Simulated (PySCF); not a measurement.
# AuI₄−: ligand-field states

What do calculations give for the ligand-field states of AuI₄−?

Programs: PySCF 2.14.0, with routines of our own; each step states its level. All values are computed. Atoms count from 0.

## 1. The system as given

5 atoms, charge -1, states of the metal's open shell are computed; geometry from: model start, shaken.

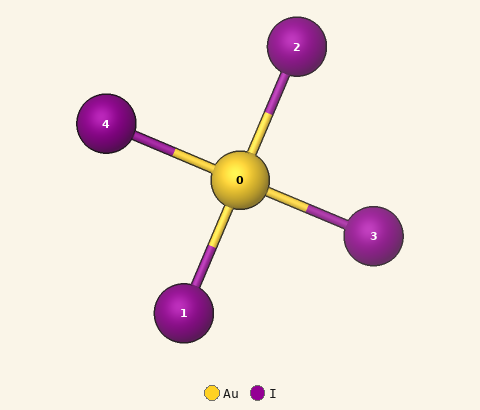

The starting geometry (gold amber, iodine purple); sticks join atoms by distance alone.

## 2. Optimising the geometry at PBE0-D3(BJ)/def2-SVP

What the job is given:

```
{"job": {"xc": "PBE0", "basis": "def2-SVP", "d3": "d3bj", "grid": 1, "maxiter": 45, "kind": "geom"}, "charge": -1, "metal": "Au", "open_shell": "d8"}
Au     0.000020     0.004480    -0.004110
I      2.776640    -0.006820    -0.014870
I     -2.789100     0.020100    -0.007380
I     -0.009310     2.797350     0.005350
I      0.001580    -2.803960    -0.000440
```

The run is started by

```
OMP_NUM_THREADS=1 python lf_run.py task.json out
```

This one command runs all jobs of the session in turn.

The program printed:

```text
step   0  E = -1326.82853775  max force = 0.018514
step   1  E = -1326.83704781  max force = 0.002532
step   2  E = -1326.83695628  max force = 0.001605
step   3  E = -1326.83709099  max force = 0.001358
step   4  E = -1326.83711389  max force = 0.000974
step   5  E = -1326.83711960  max force = 0.000037
optimisation converged
```

Wall time 2.2 min (1 thread of Arm Neoverse V1, shared host); peak memory 0.62 GiB.

Step by step: (the energy doesn't fall at every step)

```csv
step,energy from step 0 (eV),largest force component (eV/Å)
0,0.0000,0.9520
1,-0.2316,0.1302
2,-0.2291,0.0825
3,-0.2327,0.0698
4,-0.2334,0.0501
5,-0.2335,0.0019
```

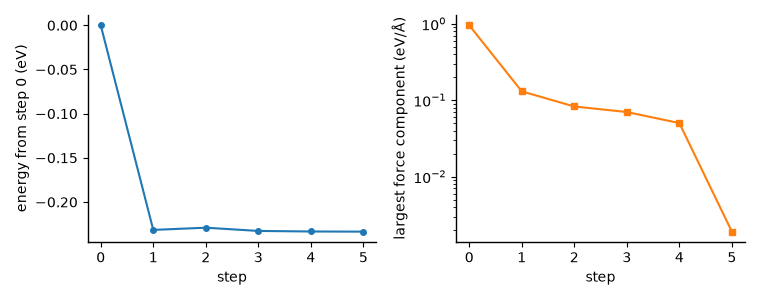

Energy and force, step by step.

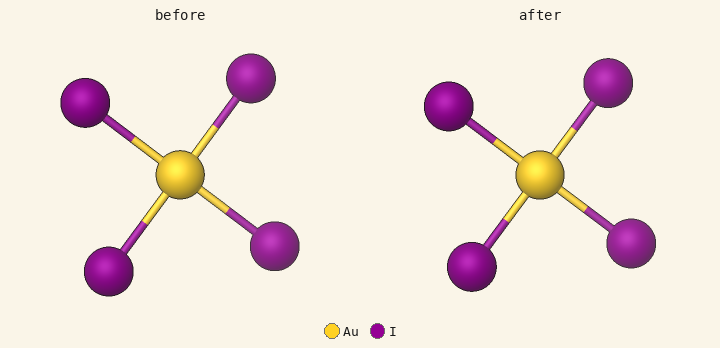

The geometry before (left) and after (right).

Close pairs (by a distance rule), those that changed most:

```csv
bond,before (Å),after (Å),change (Å)
Au0–I4,2.808,2.672,-0.137
Au0–I3,2.793,2.672,-0.121
Au0–I2,2.789,2.672,-0.117
Au0–I1,2.777,2.672,-0.104
```

The end geometry stands in the next job.

```csv
at the end point,value
point group (found at 0.08 Å tolerance),D4h
"rotational constants (GHz, main isotopes)","0.279, 0.279, 0.139"
```

## 3. Ligand-field states: state-averaged CASSCF in dichloromethane

What the job is given:

```
{"job": {"kind": "lf", "basis": {"metal": "x2c-TZVPall", "ligand": "x2c-SVPall"}, "nevpt": true, "solvent": "dichloromethane"}, "charge": -1, "metal": "Au", "open_shell": "d8"}
Au     0.000000     0.000000     0.000000
I      2.672138    -0.000000     0.000000
I     -2.672138     0.000000    -0.000000
I      0.000000     2.672138    -0.000000
I     -0.000000    -2.672138     0.000000
```

Method: state-averaged CASSCF of the metal d shell, SC-NEVPT2 on the averaged canonical orbitals, state-interaction spin-orbit coupling.

The program printed:

```text
basis functions 225, electrons 292, active (8e, 5o)
stage 1: DIIS on the effective Fock matrix, level shift 0.30
cycle   1  E = -47459.5802528752  dE = -4.746e+04  max|g| = 9.162e-01
cycle   2  E = -47459.8956465434  dE = -3.154e-01  max|g| = 4.501e-01
cycle   3  E = -47460.1753477801  dE = -2.797e-01  max|g| = 2.107e-01
cycle   4  E = -47460.1876928652  dE = -1.235e-02  max|g| = 1.046e-01
cycle   5  E = -47460.2525889757  dE = -6.490e-02  max|g| = 1.206e-01
cycle   6  E = -47460.2422702708  dE =  1.032e-02  max|g| = 2.150e-01
cycle   7  E = -47460.2475851155  dE = -5.315e-03  max|g| = 2.182e-01
cycle   8  E = -47460.2551790068  dE = -7.594e-03  max|g| = 1.695e-01
cycle   9  E = -47460.2382009471  dE =  1.698e-02  max|g| = 1.617e-01
cycle  10  E = -47460.2290508691  dE =  9.150e-03  max|g| = 1.574e-01
cycle  11  E = -47460.2518724733  dE = -2.282e-02  max|g| = 1.613e-01
...
cycle  31  E = -47460.3755164418  dE = -5.613e-03  max|g| = 3.236e-02
cycle  33  E = -47460.3783362781  dE = -2.820e-03  max|g| = 3.147e-02
cycle  34  E = -47460.3801308941  dE = -1.795e-03  max|g| = 1.241e-02
cycle  35  E = -47460.3806893182  dE = -5.584e-04  max|g| = 4.460e-03
cycle  36  E = -47460.3808860789  dE = -1.968e-04  max|g| = 2.311e-03
cycle  37  E = -47460.3808964157  dE = -1.034e-05  max|g| = 9.374e-04
cycle  38  E = -47460.3808982572  dE = -1.841e-06  max|g| = 2.535e-04
cycle  39  E = -47460.3808985634  dE = -3.062e-07  max|g| = 1.308e-04
cycle  40  E = -47460.3808986805  dE = -1.171e-07  max|g| = 5.637e-05
cycle  41  E = -47460.3808986922  dE = -1.161e-08  max|g| = 2.412e-05
cycle  42  E = -47460.3808986942  dE = -2.066e-09  max|g| = 7.823e-06
converged average energy = -47460.3808986942

 mult deg   label        CASSCF/cm-1   NEVPT2/cm-1
   1   1   1A1g                0.0           0.0
   3   1   3B1g            11211.7       15509.5
   1   1   1B1g            13388.9       16746.8
   3   2   3Eg             18245.7       19895.2
   1   2   1Eg             20777.0       21464.6
   3   1   3A2g            24374.2       21500.0
   1   1   1A2g            26314.9       22670.2
   1   1   1A1g            36615.6       32214.0
   3   2   3Eg             34938.1       36452.7
   1   2   1Eg             35604.7       36994.2
   3   1   3B2g            33847.3       38451.8
   1   1   1D              49446.6       39154.6
   1   1   1B2g            36970.0       39988.3
   3   1   3A2g            36605.1       39999.6
   3   2   3Eg             49065.9       41521.2
   1   2   1Eg             52970.5       42603.5
   1   1   1G              55810.0       43445.2
   1   1   1A1g            54532.0       43712.0
   1   1   1A1g            59759.5       44419.8

spin-orbit levels / cm-1
      0.00  x1  1A1g 1.00
  14789.57  x1  3B1g 0.88 3Eg 0.12
  14859.28  x2  3B1g 0.89 3Eg 0.07 1Eg 0.03
  15848.10  x1  1B1g 0.83 3Eg 0.17
  17902.28  x1  3Eg 0.69 3A2g 0.30
  18203.77  x1  3Eg 0.77 1A2g 0.23
  18323.87  x2  3Eg 0.43 3A2g 0.35 1Eg 0.21
  21158.35  x1  3Eg 0.88 3B1g 0.12
  21329.19  x1  3Eg 0.83 1B1g 0.17
  21806.38  x2  3Eg 0.44 1Eg 0.37 3A2g 0.10
  23151.21  x1  3A2g 0.69 3Eg 0.30
  23575.35  x2  3A2g 0.54 1Eg 0.39 3Eg 0.06
  24017.75  x1  1A2g 0.77 3Eg 0.23
  30568.11  x1  1A1g 0.73 3Eg 0.24
  33174.16  x1  3Eg 0.64 3B2g 0.23 1B2g 0.13
  33335.25  x2  3Eg 0.36 1Eg 0.27 3B2g 0.24
  35498.85  x1  3Eg 0.71 1D 0.13 3Eg 0.09
  36138.69  x1  3Eg 0.33 3A2g 0.30 1A1g 0.21
  36772.11  x1  3Eg 0.99
  37019.41  x2  1Eg 0.52 3Eg 0.47
  38199.79  x1  3Eg 0.50 1A1g 0.24 3Eg 0.18
  38213.87  x1  3Eg 0.32 1D 0.30 3Eg 0.28
  39248.84  x1  3B2g 0.56 1B2g 0.41
  39263.84  x2  3B2g 0.55 3A2g 0.42
  40328.46  x1  1D 0.55 1G 0.27 3Eg 0.18
  40848.06  x1  3Eg 0.61 3Eg 0.16 1B2g 0.14
  41049.06  x2  3Eg 0.66 3A2g 0.11 3B2g 0.08
  41418.38  x1  3Eg 0.99
  41908.10  x1  3A2g 0.56 3Eg 0.18 1A1g 0.14
  42196.81  x2  1Eg 0.62 3Eg 0.19 3A2g 0.08
```

Wall time 2.6 min (1 thread of Arm Neoverse V1, shared host); peak memory 1.1 GiB.

Warnings kept with the result: an active orbital is not mainly the metal shell.

An active orbital is only 0 % metal, under the run's own bar for a metal shell, so levels, ζ, ground spin and magnetism of this run may not be those of the metal's shell and are not read here.

## 4. Ligand-field states: state-averaged CASSCF (basis x2c-TZVPall) in dichloromethane

What the job is given:

```
{"job": {"kind": "lf", "basis": "x2c-TZVPall", "nevpt": true, "solvent": "dichloromethane"}, "charge": -1, "metal": "Au", "open_shell": "d8"}
Au     0.000000     0.000000     0.000000
I      2.672138    -0.000000     0.000000
I     -2.672138     0.000000    -0.000000
I      0.000000     2.672138    -0.000000
I     -0.000000    -2.672138     0.000000
```

With the program's defaults for keys left out, this is: state-averaged CASSCF of the metal d shell, SC-NEVPT2 on the averaged canonical orbitals, state-interaction spin-orbit coupling.

The program printed:

```text
basis functions 321, electrons 292, active (8e, 5o)
stage 1: DIIS on the effective Fock matrix, level shift 0.30
cycle   1  E = -47462.6297803364  dE = -4.746e+04  max|g| = 7.242e-01
cycle   2  E = -47463.1567077171  dE = -5.269e-01  max|g| = 4.078e-01
cycle   3  E = -47463.2759294450  dE = -1.192e-01  max|g| = 1.635e-01
cycle   4  E = -47463.3632636291  dE = -8.733e-02  max|g| = 1.110e-01
cycle   5  E = -47463.4228788981  dE = -5.962e-02  max|g| = 1.220e-01
cycle   6  E = -47463.4134600142  dE =  9.419e-03  max|g| = 1.902e-01
cycle   7  E = -47463.3968465532  dE =  1.661e-02  max|g| = 2.483e-01
cycle   8  E = -47463.3826974621  dE =  1.415e-02  max|g| = 2.754e-01
cycle   9  E = -47463.3735615525  dE =  9.136e-03  max|g| = 2.837e-01
cycle  10  E = -47463.3681548248  dE =  5.407e-03  max|g| = 2.973e-01
cycle  11  E = -47463.3651405554  dE =  3.014e-03  max|g| = 3.044e-01
cycle  12  E = -47463.3543524400  dE =  1.079e-02  max|g| = 3.163e-01
cycle  13  E = -47463.3716403748  dE = -1.729e-02  max|g| = 2.913e-01
cycle  14  E = -47463.4001398242  dE = -2.850e-02  max|g| = 2.497e-01
cycle  15  E = -47463.4283678611  dE = -2.823e-02  max|g| = 1.997e-01
stage 2: quasi-Newton rotations from the point of smallest gradient
cycle  17  E = -47463.4028020007  dE = -3.954e-02  max|g| = 8.821e-02
cycle  18  E = -47463.4286431011  dE = -2.584e-02  max|g| = 5.083e-02
cycle  20  E = -47463.4392875006  dE = -1.064e-02  max|g| = 2.519e-02
cycle  21  E = -47463.4465900836  dE = -7.303e-03  max|g| = 3.393e-02
cycle  22  E = -47463.4537160194  dE = -7.126e-03  max|g| = 3.676e-02
cycle  23  E = -47463.4664101229  dE = -1.269e-02  max|g| = 5.316e-02
cycle  25  E = -47463.4778777363  dE = -1.147e-02  max|g| = 4.547e-02
cycle  26  E = -47463.4899112679  dE = -1.203e-02  max|g| = 3.292e-02
cycle  28  E = -47463.4924872311  dE = -2.576e-03  max|g| = 3.053e-02
cycle  29  E = -47463.4945509675  dE = -2.064e-03  max|g| = 1.289e-02
cycle  30  E = -47463.4951239953  dE = -5.730e-04  max|g| = 7.380e-03
cycle  31  E = -47463.4952347562  dE = -1.108e-04  max|g| = 2.708e-03
cycle  32  E = -47463.4952515271  dE = -1.677e-05  max|g| = 1.192e-03
cycle  33  E = -47463.4952597991  dE = -8.272e-06  max|g| = 1.225e-03
cycle  34  E = -47463.4952621239  dE = -2.325e-06  max|g| = 7.493e-04
cycle  35  E = -47463.4952626805  dE = -5.566e-07  max|g| = 1.493e-04
cycle  36  E = -47463.4952627353  dE = -5.482e-08  max|g| = 5.901e-05
cycle  37  E = -47463.4952627501  dE = -1.481e-08  max|g| = 5.698e-05
cycle  38  E = -47463.4952627551  dE = -4.969e-09  max|g| = 2.439e-05
cycle  39  E = -47463.4952627563  dE = -1.215e-09  max|g| = 7.344e-06
converged average energy = -47463.4952627563

 mult deg   label        CASSCF/cm-1   NEVPT2/cm-1
   1   1   1A1g                0.0           0.0
   3   2   3Eg             21194.2       16494.7
   1   2   1Eg             23714.2       18205.7
   3   1   3A2g            25594.0       21776.0
   1   1   1A2g            27570.7       23080.8
   3   1   3B1g            30323.2       31036.7
   3   1   3A2g            43450.1       32676.7
   1   1   1B2g            43867.8       32831.7
   1   1   1B1g            35599.9       33253.9
   1   1   1B1g            61316.6       34661.7
   1   1   1A1g            62276.3       36667.5
   3   2   3Eg             49552.7       38622.4
   1   2   1Eg             51882.6       38827.0
   1   1   1A1g            56990.2       44734.9
   3   2   3Eg             53150.6       52378.8
   1   2   1Eg             54967.0       52510.7
   3   1   3B2g            60641.1       55920.4
   1   1   1B2g            63610.8       56358.2
   1   1   1A1g            96335.7       65586.2

spin-orbit levels / cm-1
      0.00  x1  1A1g 0.99
  15155.48  x1  3Eg 0.87 3A2g 0.12
  15300.27  x1  3Eg 0.91 1A2g 0.09
  15617.54  x2  3Eg 0.74 1Eg 0.14 3A2g 0.12
  16890.54  x1  3Eg 0.99
  16921.71  x1  3Eg 0.99
  18024.13  x2  1Eg 0.75 3Eg 0.20 3A2g 0.04
  22773.39  x1  3A2g 0.87 3Eg 0.12
  22910.42  x2  3A2g 0.84 1Eg 0.11 3Eg 0.05
  23932.78  x1  1A2g 0.91 3Eg 0.09
  30791.04  x1  3A2g 0.63 3Eg 0.22 1A1g 0.14
  31215.91  x1  3B1g 0.99
  31223.13  x2  3B1g 0.99
  31805.24  x2  3A2g 0.88 3Eg 0.06 1Eg 0.05
  32018.69  x1  1B2g 0.89 3Eg 0.10
  33455.51  x1  1B1g 0.88 1B1g 0.08
  33490.07  x1  1B1g 0.73 3Eg 0.16 1B1g 0.11
  35467.57  x1  1A1g 0.49 3A2g 0.33 3Eg 0.15
  38299.95  x1  3Eg 1.00
  38397.10  x2  3Eg 0.53 1Eg 0.46
  39925.64  x1  3Eg 0.90 1B2g 0.10
  40092.92  x2  1Eg 0.48 3Eg 0.40 3A2g 0.11
  40267.85  x1  3Eg 0.47 1A1g 0.34 1A1g 0.16
  40316.43  x1  3Eg 0.81 1B1g 0.18
  46033.31  x1  1A1g 0.82 3Eg 0.16
  50992.36  x1  3Eg 0.81 1B2g 0.18
  51055.40  x1  3Eg 0.83 3B2g 0.16
  51082.73  x2  3Eg 0.42 1Eg 0.39 3B2g 0.18
  52872.63  x1  3Eg 0.96
  52970.88  x1  3Eg 1.00
```

It took 6.3 min on 1 thread of Arm Neoverse V1, shared host; peak memory 1 GiB.

Warnings kept with the result: an active orbital is not mainly the metal shell.

An active orbital is only 24 % metal, under the run's own bar for a metal shell, so levels, ζ, ground spin and magnetism of this run may not be those of the metal's shell and are not read here.

## 5. Ligand-field states: state-averaged CASSCF (avg hs) in dichloromethane

What the job is given:

```
{"job": {"kind": "lf", "basis": {"metal": "x2c-TZVPall", "ligand": "x2c-SVPall"}, "nevpt": true, "solvent": "dichloromethane", "avg": "hs"}, "charge": -1, "metal": "Au", "open_shell": "d8"}
Au     0.000000     0.000000     0.000000
I      2.672138    -0.000000     0.000000
I     -2.672138     0.000000    -0.000000
I      0.000000     2.672138    -0.000000
I     -0.000000    -2.672138     0.000000
```

Level: state-averaged CASSCF of the metal d shell, SC-NEVPT2 on the averaged canonical orbitals, state-interaction spin-orbit coupling.

The program printed:

```text
basis functions 225, electrons 292, active (8e, 5o)
stage 1: DIIS on the effective Fock matrix, level shift 0.30
cycle   1  E = -47459.5900879129  dE = -4.746e+04  max|g| = 9.162e-01
cycle   2  E = -47459.9129565082  dE = -3.229e-01  max|g| = 4.490e-01
cycle   3  E = -47460.1946195741  dE = -2.817e-01  max|g| = 2.076e-01
cycle   4  E = -47460.1995561602  dE = -4.937e-03  max|g| = 1.044e-01
cycle   5  E = -47460.1568227628  dE =  4.273e-02  max|g| = 1.254e-01
cycle   6  E = -47460.2023941204  dE = -4.557e-02  max|g| = 2.332e-01
cycle   7  E = -47460.2334187631  dE = -3.102e-02  max|g| = 2.595e-01
cycle   8  E = -47460.2445989906  dE = -1.118e-02  max|g| = 2.635e-01
cycle   9  E = -47460.2496183641  dE = -5.019e-03  max|g| = 2.530e-01
cycle  10  E = -47460.2504764718  dE = -8.581e-04  max|g| = 2.665e-01
cycle  11  E = -47460.2567578954  dE = -6.281e-03  max|g| = 2.647e-01
cycle  12  E = -47460.2614159019  dE = -4.658e-03  max|g| = 3.185e-01
cycle  13  E = -47460.2658386694  dE = -4.423e-03  max|g| = 3.081e-01
cycle  14  E = -47460.2663427762  dE = -5.041e-04  max|g| = 3.310e-01
cycle  15  E = -47460.2824940994  dE = -1.615e-02  max|g| = 3.192e-01
stage 2: quasi-Newton rotations from the point of smallest gradient
cycle  17  E = -47460.2356856691  dE = -3.613e-02  max|g| = 9.785e-02
cycle  18  E = -47460.2637584132  dE = -2.807e-02  max|g| = 5.850e-02
cycle  20  E = -47460.2806455488  dE = -1.689e-02  max|g| = 3.012e-02
cycle  21  E = -47460.3016102435  dE = -2.096e-02  max|g| = 4.580e-02
cycle  23  E = -47460.3232646148  dE = -2.165e-02  max|g| = 4.971e-02
cycle  24  E = -47460.3474073789  dE = -2.414e-02  max|g| = 2.970e-02
cycle  25  E = -47460.3555532683  dE = -8.146e-03  max|g| = 3.476e-02
cycle  27  E = -47460.3564154849  dE = -8.622e-04  max|g| = 5.263e-02
cycle  28  E = -47460.3588805346  dE = -2.465e-03  max|g| = 7.455e-03
cycle  29  E = -47460.3589353195  dE = -5.478e-05  max|g| = 2.472e-03
cycle  30  E = -47460.3589470766  dE = -1.176e-05  max|g| = 6.432e-04
cycle  31  E = -47460.3589503397  dE = -3.263e-06  max|g| = 3.467e-04
cycle  32  E = -47460.3589512582  dE = -9.185e-07  max|g| = 1.664e-04
cycle  33  E = -47460.3589513138  dE = -5.554e-08  max|g| = 3.510e-05
cycle  34  E = -47460.3589513169  dE = -3.092e-09  max|g| = 8.373e-06
converged average energy = -47460.3589513169

 mult deg   label        CASSCF/cm-1   NEVPT2/cm-1
   1   1   1A1g                0.0           0.0
   3   2   3Eg             21243.8       15923.8
   1   2   1Eg             23719.2       17745.7
   3   1   3A2g            25168.2       21981.7
   1   1   1A2g            27203.4       23445.9
   3   1   3B1g            30422.9       31048.4
   3   1   3A2g            44388.4       31162.7
   1   1   1B2g            44688.5       31255.5
   1   1   1B1g            63384.6       33129.1
   1   1   1B1g            35236.0       33251.4
   1   1   1A1g            64041.0       34436.8
   1   2   1Eg             51096.5       38884.2
   3   2   3Eg             48826.1       39052.7
   1   1   1A1g            56627.2       46084.2
   3   2   3Eg             50733.7       53153.6
   1   2   1Eg             52234.6       53695.0
   3   1   3B2g            60708.3       55120.7
   1   1   1B2g            64297.2       55288.2
   1   1   1A1g           103369.5       57503.9

spin-orbit levels / cm-1
      0.00  x1  1A1g 0.99
  14812.55  x1  3Eg 0.89 3A2g 0.10
  14947.41  x1  3Eg 0.93 1A2g 0.07
  15259.90  x2  3Eg 0.80 1Eg 0.10 3A2g 0.09
  16243.56  x1  3Eg 0.99
  16276.28  x1  3Eg 0.99
  17525.30  x2  1Eg 0.80 3Eg 0.15 3A2g 0.04
  22873.86  x1  3A2g 0.90 3Eg 0.10
  22988.43  x2  3A2g 0.87 1Eg 0.08 3Eg 0.04
  24206.16  x1  1A2g 0.92 3Eg 0.07
  29829.04  x1  3A2g 0.73 3Eg 0.14 1A1g 0.12
  30501.77  x2  3A2g 0.91 3Eg 0.04 1Eg 0.03
  30739.33  x1  1B2g 0.94 3Eg 0.05
  31265.98  x1  3B1g 0.99
  31277.63  x2  3B1g 0.98
  32270.59  x1  1B1g 0.87 3Eg 0.12
  33493.74  x1  1B1g 0.99
  33973.85  x1  1A1g 0.71 3A2g 0.21 3Eg 0.06
  38770.63  x2  1Eg 0.58 3Eg 0.42
  38861.31  x1  3Eg 1.00
  39666.40  x1  3Eg 0.66 1A1g 0.15 1A1g 0.13
  40021.87  x1  3Eg 0.94 1B2g 0.05
  40069.92  x2  3Eg 0.53 1Eg 0.38 3A2g 0.08
  40354.21  x1  3Eg 0.86 1B1g 0.12
  47353.29  x1  1A1g 0.86 3Eg 0.13
  51438.90  x1  3Eg 0.69 1B2g 0.29
  51864.96  x1  3Eg 0.77 3B2g 0.22
  51935.62  x2  3Eg 0.42 1Eg 0.30 3B2g 0.27
  52914.23  x1  3Eg 0.80 1A1g 0.18
  53696.47  x1  3Eg 1.00
```

Wall time 2.2 min (1 thread of Arm Neoverse V1, shared host); peak memory 0.97 GiB.

Warnings kept with the result: an active orbital is not mainly the metal shell.

An active orbital is only 22 % metal, under the run's own bar for a metal shell, so levels, ζ, ground spin and magnetism of this run may not be those of the metal's shell and are not read here.

## 6. Summary of results

| quantity | value |
| --- | --- |
| point group | D4h |
| rotational constants (main isotopes) | 0.28, 0.28, 0.14 GHz |

What this shows: The optimisation took 5 steps and gained 0.234 eV; among the close pairs (by a distance rule), Au0–I4 changed most, from 2.808 to 2.672 Å. Steps 3, 4, 5 are set aside: its active space failed the test for the metal's shell.
